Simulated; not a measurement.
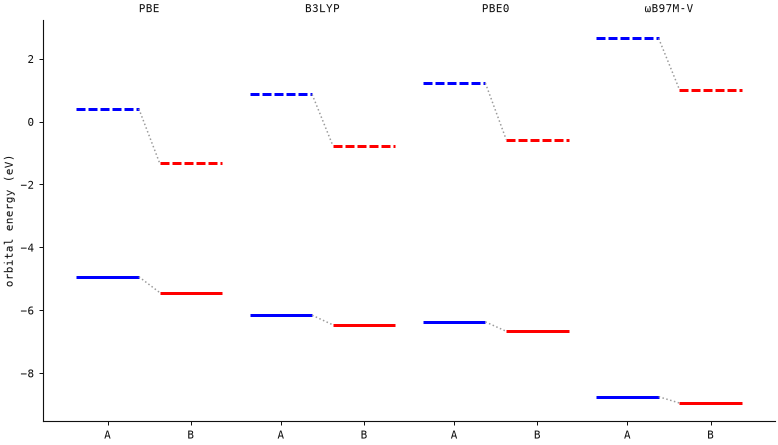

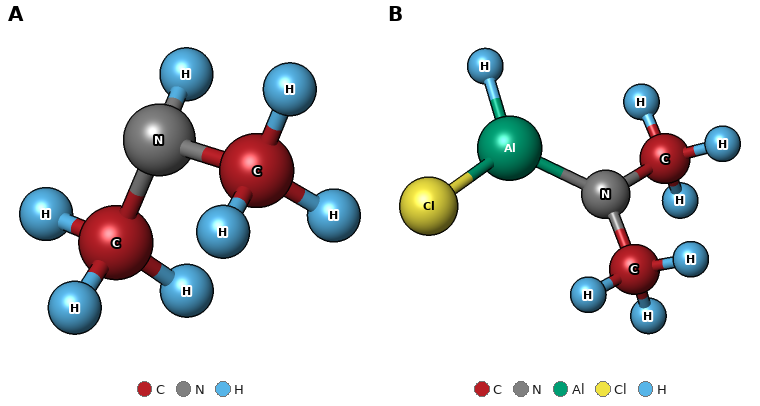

One change: A, C₂H₇N (SMILES CNC), becomes B, C₂H₇AlClN (SMILES C[N](C)[AlH][Cl]). H on N is replaced by AlHCl (bound through Al). HOMO (solid) and LUMO (dashed) computed in def2-TZVPP at PBE0-D4/def2-TZVP geometries, both minima by their frequencies, gas phase. Empty levels above zero depend strongly on the basis.

Q: What does the change do to HOMO and LUMO?

A: PBE: the HOMO falls by 0.50 eV, the LUMO falls by 1.73 eV, and the separation goes from 5.34 to 4.12 eV. B3LYP: the HOMO falls by 0.31 eV, the LUMO falls by 1.64 eV, and the separation goes from 7.02 to 5.70 eV. PBE0: the HOMO falls by 0.30 eV, the LUMO falls by 1.79 eV, and the separation goes from 7.59 to 6.10 eV. ωB97M-V: the HOMO falls by 0.20 eV, the LUMO falls by 1.63 eV, and the separation goes from 11.40 to 9.97 eV.

Q: Do the functionals agree on the effect?

A: They agree on the direction for both levels; the HOMO shift lies between −0.50 and −0.20 eV and the LUMO shift between −1.79 and −1.63 eV, while the separations themselves differ by up to 6.1 eV between functionals.

Note: one conformer of each flexible molecule.
